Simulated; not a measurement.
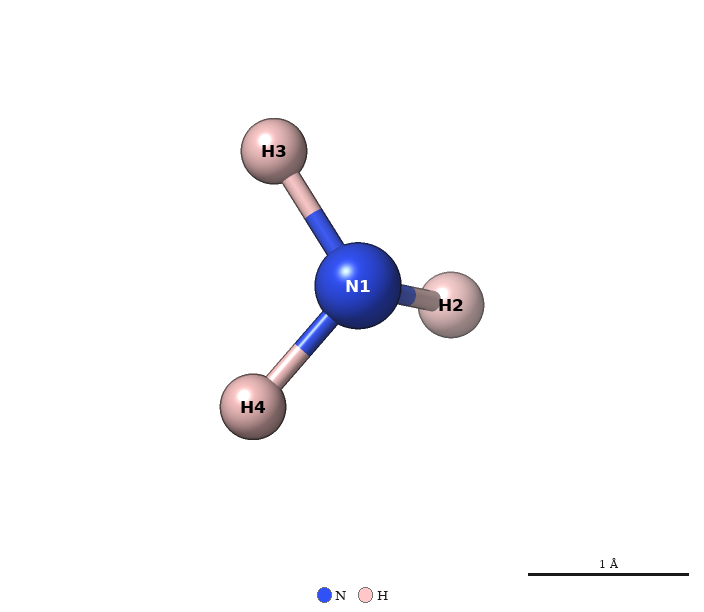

(Drawn from a calculation with the program.)

Orthographic view. Atoms fade into the background with distance from the viewer. State: neutral, triplet. Geometry: a fixed input geometry, not necessarily a minimum.

Give the geometry as a Z-matrix, atoms in numerical order, with these reference atoms: 2 to 1; 3 to 1, 2; 4 to 1, 2, 3.

```
N  
H    1   1.006
H    1   1.006   2   106.9
H    1   1.006   2   106.9   3   114.2
```

The spin state was imposed, and no run here compares it with a lower spin, which may lie lower.
